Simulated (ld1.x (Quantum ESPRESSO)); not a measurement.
Input of ld1.x (Quantum ESPRESSO) 7.5:

```
 &input
   title='Ac', zed=89., rel=1, dft='PBE', iswitch=3,
   config='[Rn] 5f0 6d1 7s1.5 7p0.5',
   nld=4, rlderiv=4.55, eminld=-5.0, emaxld=5.0, deld=0.02
 /
 &inputp
   pseudotype=2, tm=.true., lloc=2,
   nlcc=.true.,
   file_pseudopw='Ac.UPF', file_wfcaegen='ae.wfc', file_wfcncgen='nc.wfc', file_beta='beta', file_chi='chi'
 /
4
6S  1  0   2.00   0.00  1.90  1.90  0.0
6P  2  1   6.00   0.00  2.50  2.50  0.0
5F  4  3   0.00   0.00  1.65  1.65  0.0
6D  3  2   1.00   0.00  4.20  4.20  0.0
 &test
   configts(1)='5f0 6s2 6p6 6d1 7s1.5 7p0.5'
 /
```

Command:
```bash
ld1.x < Ac.in > Ac.out
```

Functional and relativity: PBE, scalar-relativistic.

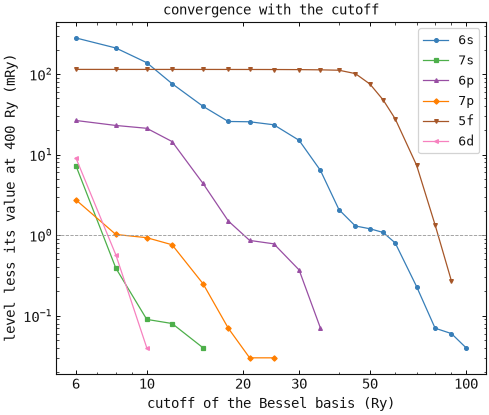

The pseudo-atom Hamiltonian at the reference potential is diagonalised in spherical Bessel functions (20 bohr box) up to the cutoff. Curves: distance of each valence level from its value at 400 Ry.

### Which occupied shell is the hardest?

6s: its level needs 60 Ry to come within 1 mRy, against 21 Ry for 6p.

### From which cutoff is the occupation-weighted sum of levels good to 10 mRy, and to 1 mRy?

40 Ry and 70 Ry, on the ladder of cutoffs that was run.

### At which cutoff does each level come within 1 mRy for good?

6s: 60 Ry; 7s: 8 Ry; 6p: 21 Ry; 7p: 10 Ry; 5f: 90 Ry; 6d: 8 Ry.

The potential isn't sound: the pseudo-atom misses its own reference levels by up to 0.87 eV.

Cost: the calculation behind this took 3.9 s of wall time on one thread (processor not recorded).
